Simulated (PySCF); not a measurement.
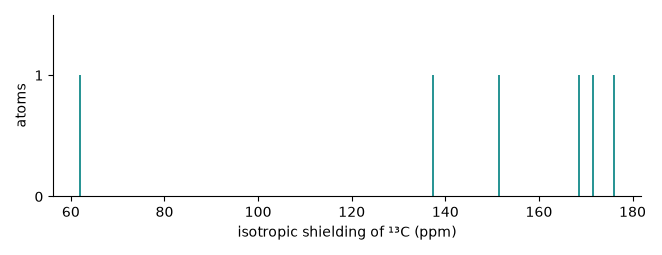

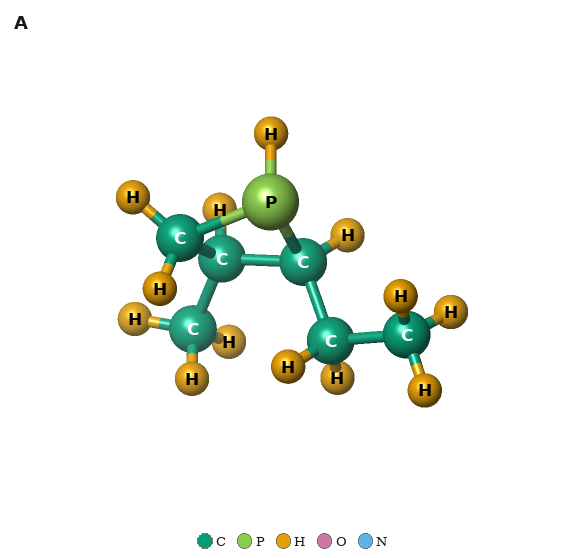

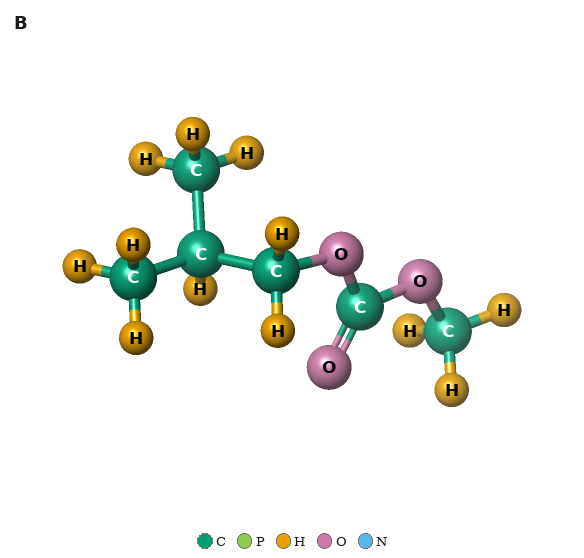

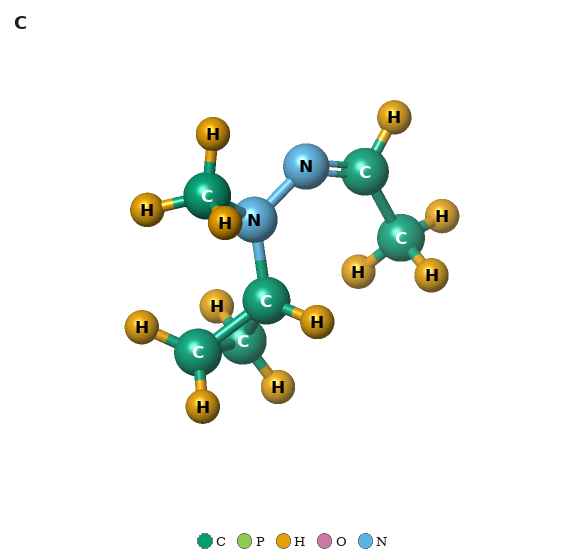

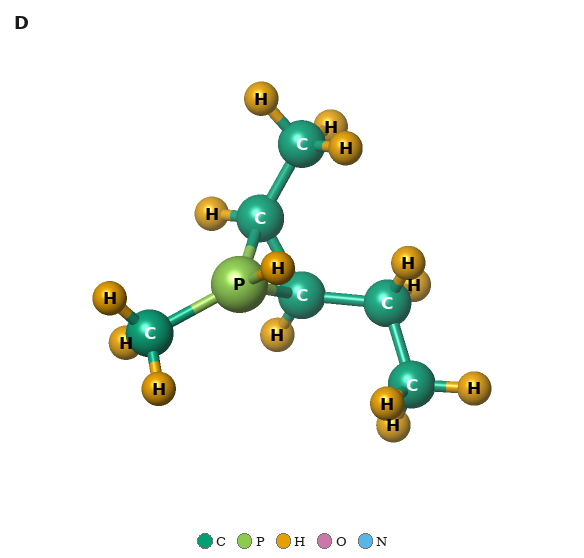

The sticks are computed shieldings of one of the molecules, for one fixed geometry (GFN2-xTB) with near-equal lines merged to their mean. Low shielding means a high chemical shift. Method: GIAO PBE0/pcSseg-1 NMR shielding, non-relativistic, gas phase (PySCF 2.14.0).

**Which molecule gives this pattern?**

C, `C/C=N\N(C)C1CC1`. Its 6 C atoms give lines at 61.9, 137.3, 151.6, 168.7, 171.5, 176.0 ppm.

The geometry is semi-empirical. Around P such bond lengths and angles can be off by a tenth of an ångström or more and by several degrees, and values that hang on the shape move with them.

Run times: 4 timed runs behind this (PBE0/pcSseg-1 NMR shielding; inputs of 20 to 21 atoms) took 32 to 56 s of wall time each, on one thread of Arm Neoverse V1 or Intel Xeon Platinum 8488C. The hosts were shared with other jobs, which can slow a run.
